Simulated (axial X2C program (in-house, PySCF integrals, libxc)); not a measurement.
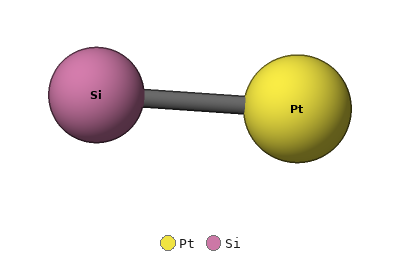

The molecule at the reference distance of 2.132 Å.

Relativistic diatomic calculation, with input and output: PtSi⁻

PtSi⁻, single determinant with Ω = 3/2. Level asked for: HF, two-component X2C with atomic mean-field Coulomb and Gaunt terms, Pt dyall-acv3z, Si dyall-av3z (cores contracted) (axial X2C program (in-house, PySCF integrals, libxc)).

### Input
```
{"zs": [78, 14], "q": -1, "bas": ["dyall-acv3z", "dyall-av3z"], "levels": ["PBE0", "HF", "M06"], "cc": true, "r0": 2.39, "thr": -2.0, "nmax": 90, "npts": 10, "nst": 2, "ntry": 6}
```

The line is the task of a batch: nuclear charges, charge, bases, the levels to run, a first guess of the distance and further settings. This report covers HF with spin-orbit coupling. The log is that of the reference distance 2.132 Å.

Launched within a batch (the task file carries these settings):
```bash
python <driver script> task.json out
```

### Output
```
two-component X2C + atomic mean field  HF
basis functions 249  fitting functions 1255  grid points 5078
iter        total energy     max residual
   1     -18701.278534241     1.09e+00
   2     -18701.321301708     1.92e-02
   3     -18701.324903066     6.80e-02
   4     -18701.326540652     2.68e-02
   5     -18701.326953978     7.48e-03
   6     -18701.327113415     9.94e-03
   7     -18701.327189484     3.28e-03
   8     -18701.327234459     2.15e-03
   9     -18701.327268917     3.88e-03
  10     -18701.327336645     4.70e-03
  11     -18701.327431460     3.31e-03
  12     -18701.327561658     1.53e-03
  13     -18701.327742471     3.89e-03
  14     -18701.328028298     7.82e-03
  15     -18701.328359327     7.93e-03
  16     -18701.328887633     3.52e-03
  17     -18701.329310794     2.61e-03
  18     -18701.329998164     1.42e-02
  19     -18701.330642425     8.57e-03
  20     -18701.331668522     4.80e-03
  21     -18701.332201820     1.10e-02
  22     -18701.332630087     8.97e-03
  23     -18701.333014946     1.62e-03
  24     -18701.333187779     3.29e-03
  25     -18701.333306182     3.32e-03
  26     -18701.333351599     1.05e-03
  27     -18701.333383715     1.08e-03
  28     -18701.333400919     1.40e-03
  29     -18701.333411940     6.92e-04
  30     -18701.333416794     1.41e-04
  31     -18701.333418524     3.28e-04
  32     -18701.333419152     3.09e-04
  33     -18701.333419372     7.16e-05
  34     -18701.333419430     8.07e-05
  35     -18701.333419445     3.64e-05
  36     -18701.333419451     5.57e-06
  37     -18701.333419453     9.77e-06
  38     -18701.333419453     4.28e-06
  39     -18701.333419454     8.15e-07
converged
one-electron -26199.17536923  Coulomb 7620.07386790  exact exchange -376.34605766  xc functional 0.00000000  nuclear repulsion 271.04198608  atomic mean-field constant -16.92784654
```

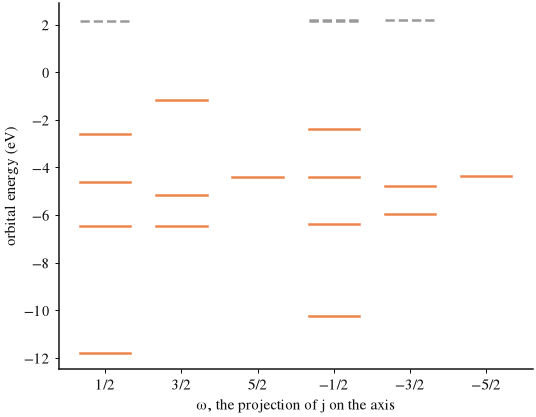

Orbital energies near the frontier at 2.13 Å, filled (solid) and empty (dashed). The highest filled spinor (3/2; 59 % Si p, 18 % Pt p) lies at −1.18 eV, the lowest empty one (1/2; 95 % Pt p, 4 % Pt s) at 2.16 eV.

### What the run reported

- outcome: not converged in a step after the SCF shown
- hardware: 1 thread of AMD EPYC (Zen 3), 24 GiB of memory available, shared host
- wall time: 3.2 s
- peak memory: 1 GiB

### Diagnosis

The SCF whose log is shown converged, but a later step did not. The run therefore gave no full result. Hartree–Fock lacks correlation, so it usually binds too weakly.
